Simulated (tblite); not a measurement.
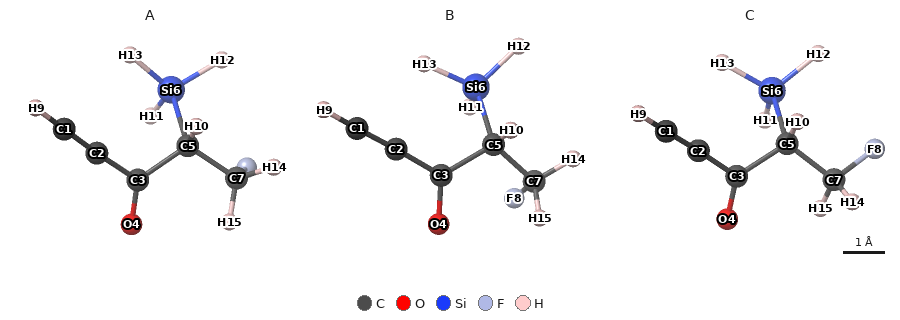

3 geometries from one relaxation of C₅H₇FOSi, in shuffled order. Style: ball-and-stick. Shown at a tilt.

Computed with GFN2-xTB geometry optimisation, gas phase in tblite 0.8.0. 

Q: Put them in the order of the run, from the start to the converged end.

A: B, A, C. They are steps 0, 54, 148, at +11.9 kcal/mol, +1.52 kcal/mol relative to the last. The energy falls by 11.9 kcal/mol in 148 geometry steps. The atom that moves furthest after the best rigid fit is F8 (2.09 Å). By element the largest moves are F 2.09 Å, H 1.61 Å, C 0.41 Å, O 0.40 Å, Si 0.36 Å. Among the contacts that change: C5–Si6 1.863 → 1.937 Å, C3–O4 1.265 → 1.211 Å, C1–C2 1.221 → 1.201 Å, C3–C5 1.512 → 1.491 Å. Bond angles that change, for instance: C2–C3–C5 120.0° → 113.1°, O4–C3–C5 118.0° → 124.4°, F8–C7–H14 112.4° → 106.6°. Groups turn about C5–C7 by about 100°, C3–C5 by about 25°.
